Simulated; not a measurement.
**Run report: WS3, geometry relaxation**

The run: geometry relaxation of WS3 (slab, 4 atoms in the cell). Method and program: DFT, PBE, dispersion d3bj, plane waves, PAW, PAW set soft_1.

The run did not end well. The input holds or restrains some coordinates. Forces given for the steps count only the free coordinates. Figures and captions count atoms from 1; the log counts them from 0 in places.

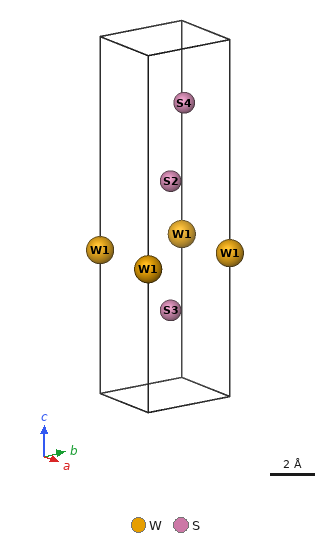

Figure 1. The input geometry (ball-and-stick view of the cell of the calculation, with the vacuum cut short, seen slightly off an axis; atoms are numbered from 1 in the order of the input). An atom can appear more than once, as a periodic image.

## What the run reported

- outcome: stopped at the time limit
- hardware: 1 thread of Arm Neoverse V2, 24 GiB of memory available, shared host
- wall time: 3.8 min
- peak memory: 2.1 GiB

This input holds a deliberate fault: a lattice typed in bohr (`crystal.lattice`). Numbers in bohr are read as ångström, so the cell is 1.89 times too large and the atoms hardly bond. The run was cut off by its time limit, so the output is incomplete.

## Input
```yaml
crystal:
  lattice:
    - [5.97076794, 0.0, 0.0]
    - [-2.98538397, 5.17083671, 0.0]
    - [0.0, 0.0, 35.246947]
  atoms:
    - { symbol: W, position: [0.0, 0.0, 0.2989478954] }
    - { symbol: S, position: [0.3333333333, 0.6666666667, 0.3834402125] }
    - { symbol: S, position: [0.3333333333, 0.6666666667, 0.2144555783] }
    - { symbol: S, position: [0.3333333333, 0.8333333333, 0.4823928345], spin: 2.0 }
basis:
  ecutwfc: 420
kpoints:
  mp_grid: { grid: [9, 9, 1] }
hamiltonian:
  xc: pbe
  pseudopotentials: { kind: paw, paw: { folder: soft_1 } }
  dispersion: d3bj
scf:
  occupations: { method: gaussian, width: 0.05 }
  max_iter: 60
output:
  forces: true
  eigenvalues: true
magnetization:
  spin_polarized: true
relax:
  adjacent_minimum: "off"
  f_tol: 0.025
  max_steps: 16
  constraints: [{ sites: [0, 1, 2] }, { sites: [3], fix: xy }]
efield:
  axis: 3
  dipole_correction: true
  ramp_width: 0.04
```

Run as:
```bash
dft run input.yaml --threads 1 --pin off --max-ram 3072MiB --backend cpu --events-out ev --progress --plain --runs-dir out
```

## What the program printed
```
The last accepted step is kept in [file] (removed where the run ends without a failure and the disk answers)
Engine: dft, aarch64-unknown-linux-gnu
Pseudopotentials: kind: paw
Pseudopotential: W, paw, valence charge 14, recommended cutoff 420 eV (normal), [file]
Pseudopotential: S, paw, valence charge 6, recommended cutoff 420 eV (normal), [file]
Functional definition: PBE
  parameter kappa = 0.804
  parameter beta = 0.06672455060314922
  exchange = pbe_x(kappa = kappa, mu = beta*pi^2/3)
  correlation = pbe_c(beta = beta)
Crystal: 4 atoms, lattice volume = 1088.210 Å³
Basis set: ecut = 420 eV, 21165 PW (Γ), exchange–correlation on 80×80×480 points (8 copies of the dense FFT grid, shifted against one another)
Bands: 21, of which v1, the nominal top of the filled ones, is band 16 counted from 1 (15 counted from 0)
Symmetry: 1 space group operations
k-points: 41 of 81 (time reversal used)
Non-local potential: W, projectors of the file, l = 0: 3, l = 1: 2, l = 2: 2, l = 3: 1
Non-local potential: S, projectors of the file, l = 0: 2, l = 1: 2, l = 2: 1
PAW form: soft (Blöchl's): semilocal exchange-correlation on the pseudo side does not see the compensation charge
PAW one-centre angular grid: W, 590 points (default); XC on 64 Gauss nodes
PAW one-centre angular grid: S, 110 points (default); XC on 64 Gauss nodes
Starting moments: Σ|m| = 2 μB on 1 of 4 sites
Initial wavefunctions: pseudopotential atomic-orbital guess
Functional: x = pbe(κ = 0.804, μ = 0.2195149727645171), c = pbe(β = 0.06672455060314922)
SCF iter   1: F=—  HF=-13079.974761 eV  |F-HF|=—  |Δ(HF+E_count)|=         —  Δρ=2.07e-2 (↑2.05e-2 ↓2.07e-2)  dr2=1.00e2  dr2_m=3.81e-2  M=1.805 μB ∫|m|=1.810 μB  β_m=1.00  ethr=3.10e-3  p=-0.000 e·Å  D=-5.64e-8 V/Å  ΔV_dip=0.00 eV  dr2_dipole=3.26e-1  V_vac-E_F(+/−)=5.47/5.47 eV  ⟨swp⟩=7.5  Hψ=7669  notcnv=0
Mixer restart at iter 1: flushing history
efield: sawtooth ramp at fractional position 0.8284 (placed from the atoms, in the widest stretch of the axis that holds none; the zero of the levels goes with the place), width 0.0400; the density the first Hamiltonian is built on has a dipole p = -0.000 e·Å; the dipole correction subtracts the counter field D = -5.64e-8 V/Å, which shifts the + side's vacuum level by +0.00 eV against the − side's; the planar-averaged density in the ramp window peaks in size at 1.1e-7 e/Å³
preconditioner: auto → none  [metal: Δε(μ)=0.003 eV  Ē_g=2.179 eV  σ=0.050 eV  W_gap=0.03  n_scr=82 (ndim 8)  ℏωp=4.8 eV  f_vac=0.707  D(μ)=19.33/eV (n_scr^D=110)  sad-step TF]
SCF iter   2: F=—  HF=-13087.277660 eV  |F-HF|=—  |Δ(HF+E_count)|=    7.30e0  Δρ=4.06e-2 (↑4.06e-2 ↓3.97e-2)  dr2=3.00e2  dr2_m=1.04e-1  M=1.083 μB ∫|m|=2.008 μB  β_m=1.00  ethr=3.10e-3  p=-0.000 e·Å  D=-4.46e-8 V/Å  ΔV_dip=0.00 eV  dr2_dipole=2.90e0  V_vac-E_F(+/−)=5.71/5.71 eV  ⟨swp⟩=3.3  Hψ=5298  notcnv=0  κ⁻¹=1.0e0(r=1)
density mixer auto → broyden: no gap read (density of states about μ 2.42 of a free-electron gas's, 82 screened modes)
SCF iter   3: F=—  HF=-13081.407675 eV  |F-HF|=—  |Δ(HF+E_count)|=    5.87e0  Δρ=2.88e-2 (↑2.88e-2 ↓2.75e-2)  dr2=3.92e2  dr2_m=5.65e-2  M=2.411 μB ∫|m|=2.413 μB  β_m=1.00  ethr=3.10e-3  p=-1.020 e·Å  D=-1.70e-1 V/Å  ΔV_dip=5.98 eV  dr2_dipole=8.95e1  V_vac-E_F(+/−)=10.17/4.19 eV  ⟨swp⟩=5.1  Hψ=6849  notcnv=0  κ⁻¹=4.3e-1(r=2)
SCF iter   4: F=—  HF=-13073.869073 eV  |F-HF|=—  |Δ(HF+E_count)|=    7.54e0  Δρ=1.70e-2 (↑1.60e-2 ↓1.70e-2)  dr2=5.69e1  dr2_m=7.20e-2  M=2.554 μB ∫|m|=2.562 μB  β_m=1.00  ethr=3.10e-3  p=-0.133 e·Å  D=-2.22e-2 V/Å  ΔV_dip=0.78 eV  dr2_dipole=2.95e-1  V_vac-E_F(+/−)=6.71/5.93 eV  ⟨swp⟩=9.5  Hψ=15233  notcnv=0  κ⁻¹=9.6e-4(r=3)
automatic band count: the SCF goes on with 25 bands, as 21 were too few: the levels above may hold too much charge
SCF iter   5: F=—  HF=-13072.487263 eV  |F-HF|=—  |Δ(HF+E_count)|=    1.38e0  Δρ=1.17e-2 (↑5.59e-3 ↓1.17e-2)  dr2=1.55e1  dr2_m=2.16e-1  M=2.993 μB ∫|m|=3.370 μB  β_m=1.00  ethr=3.10e-3  p=-0.061 e·Å  D=-1.02e-2 V/Å  ΔV_dip=0.36 eV  dr2_dipole=1.22e0  V_vac-E_F(+/−)=6.57/6.21 eV  ⟨swp⟩=1.1  Hψ=2715  notcnv=0  κ⁻¹=2.1e-4(r=4)
SCF iter   6: F=—  HF=-13072.419995 eV  |F-HF|=—  |Δ(HF+E_count)|=   6.73e-2  Δρ=1.13e-2 (↑8.18e-3 ↓1.13e-2)  dr2=5.02e0  dr2_m=8.11e-1  M=3.940 μB ∫|m|=4.768 μB  β_m=1.00  ethr=3.10e-3  p=-0.041 e·Å  D=-6.80e-3 V/Å  ΔV_dip=0.24 eV  dr2_dipole=1.12e0  V_vac-E_F(+/−)=6.58/6.34 eV  ⟨swp⟩=1.0  Hψ=2050  notcnv=0  κ⁻¹=1.0e-4(r=5)
SCF iter   7: F=—  HF=-13072.446009 eV  |F-HF|=—  |Δ(HF+E_count)|=         —  Δρ=8.06e-3 (↑8.06e-3 ↓6.58e-3)  dr2=6.96e0  dr2_m=2.89e-1  M=3.275 μB ∫|m|=3.758 μB  β_m=1.00  ethr=3.10e-3  p=-0.037 e·Å  D=-6.19e-3 V/Å  ΔV_dip=0.22 eV  dr2_dipole=1.64e0  V_vac-E_F(+/−)=6.61/6.39 eV  ⟨swp⟩=1.0  Hψ=2050  notcnv=0  κ⁻¹=1.0e-4(r=5)
SCF iter   8: F=—  HF=-13074.783401 eV  |F-HF|=—  |Δ(HF+E_count)|=    2.34e0  Δρ=1.91e-2 (↑1.88e-2 ↓1.91e-2)  dr2=7.35e1  dr2_m=8.02e-2  M=1.997 μB ∫|m|=2.155 μB  β_m=1.00  ethr=1.56e-4  p=0.142 e·Å  D=2.37e-2 V/Å  ΔV_dip=-0.83 eV  dr2_dipole=1.91e-1  V_vac-E_F(+/−)=5.44/6.27 eV  ⟨swp⟩=4.2  Hψ=5695  notcnv=0  defer=3  κ⁻¹=1.0e-4(r=5)
SCF iter   9: F=—  HF=-13074.622381 eV  |F-HF|=—  |Δ(HF+E_count)|=   1.61e-1  Δρ=3.02e-2 (↑2.86e-2 ↓3.02e-2)  dr2=1.94e2  dr2_m=1.74e-1  M=2.821 μB ∫|m|=3.167 μB  β_m=1.00  ethr=1.56e-4  p=-0.016 e·Å  D=-2.66e-3 V/Å  ΔV_dip=0.09 eV  dr2_dipole=1.04e0  V_vac-E_F(+/−)=6.72/6.62 eV  ⟨swp⟩=3.2  Hψ=5800  notcnv=0  defer=244  κ⁻¹=7.0e-5(r=6)
SCF iter  10: F=—  HF=-13073.138535 eV  |F-HF|=—  |Δ(HF+E_count)|=    1.48e0  Δρ=1.58e-2 (↑1.36e-2 ↓1.58e-2)  dr2=4.19e1  dr2_m=5.63e-2  M=2.951 μB ∫|m|=3.047 μB  β_m=1.00  ethr=1.56e-4  p=0.027 e·Å  D=4.48e-3 V/Å  ΔV_dip=-0.16 eV  dr2_dipole=2.39e-1  V_vac-E_F(+/−)=6.21/6.37 eV  ⟨swp⟩=3.9  Hψ=5429  notcnv=0  defer=121  κ⁻¹=3.7e-5(r=7)
SCF iter  11: F=—  HF=-13073.438734 eV  |F-HF|=—  |Δ(HF+E_count)|=   3.00e-1  Δρ=1.60e-2 (↑1.50e-2 ↓1.60e-2)  dr2=5.07e1  dr2_m=4.19e-2  M=2.610 μB ∫|m|=3.026 μB  β_m=1.00  ethr=1.56e-4  p=0.070 e·Å  D=1.16e-2 V/Å  ΔV_dip=-0.41 eV  dr2_dipole=2.39e-2  V_vac-E_F(+/−)=5.89/6.30 eV  ⟨swp⟩=3.1  Hψ=5319  notcnv=0  defer=23  κ⁻¹=2.0e-5(r=8)
SCF iter  12: F=—  HF=-13072.828826 eV  |F-HF|=—  |Δ(HF+E_count)|=   6.10e-1  Δρ=1.13e-2 (↑1.08e-2 ↓1.13e-2)  dr2=2.16e1  dr2_m=1.64e-1  M=3.179 μB ∫|m|=4.040 μB  β_m=1.00  ethr=1.56e-4  p=0.072 e·Å  D=1.19e-2 V/Å  ΔV_dip=-0.42 eV  dr2_dipole=1.18e-1  V_vac-E_F(+/−)=6.11/6.53 eV  ⟨swp⟩=3.0  Hψ=3691  notcnv=0  defer=23  κ⁻¹=4.0e-5(r=8)
```

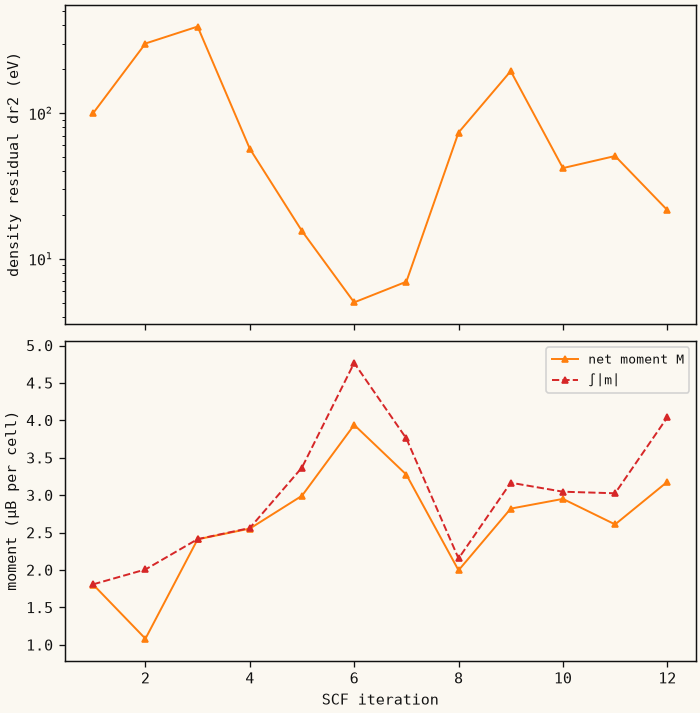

Figure 2. Convergence of the self-consistent field: density residual dr2 and magnetic moment against the SCF iteration. The run ended after 12 iterations. The net moment doesn't settle. Over the last steps it still swings between 2.0 and 3.3 μB per cell.
